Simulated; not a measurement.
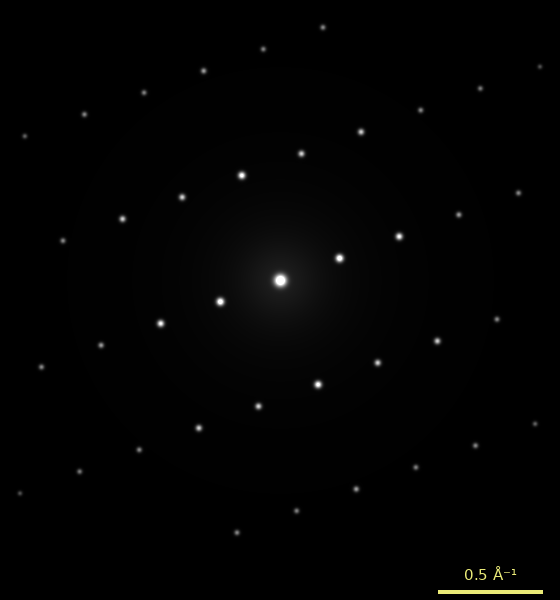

Kinematic zone-axis pattern, calculated for 120 keV electrons with B = 0.8 Å².

It belongs to AcN, space group P6_3/mmc (No. 194), a = 3.73 Å, c = 6.54 Å (hexagonal axes). Structure: coordinates from a relaxation at fixed volume with DFT LDA, scalar-relativistic, plane waves, PAW; the starting structure was generated, so it need not be a known form of this composition.

### Determine the zone axis from the geometry of the pattern.

The spots form a rectangular net whose two shortest vectors correspond to d = 3.27 Å and 1.86 Å, 90.0° apart. They index as 0 0 2 and 1 -2 0, so the zone axis is [210] (or an equivalent direction of <210>). The zone [102] gives nearly the same net, so geometry alone does not settle it; this pattern was computed for [210].

### Which reflections of this zone are missing, and why?

A glide plane extinguishes reflections such as 1 -2 -1, 1 -2 1, 1 -2 -3; a screw axis and a glide plane both extinguish reflections such as 0 0 1, 0 0 3, 0 0 5.

The LDA fixed-volume relaxation behind this (4 atoms in its input) took 16 s of wall time on 4 threads (processor not recorded). The program was a development build.
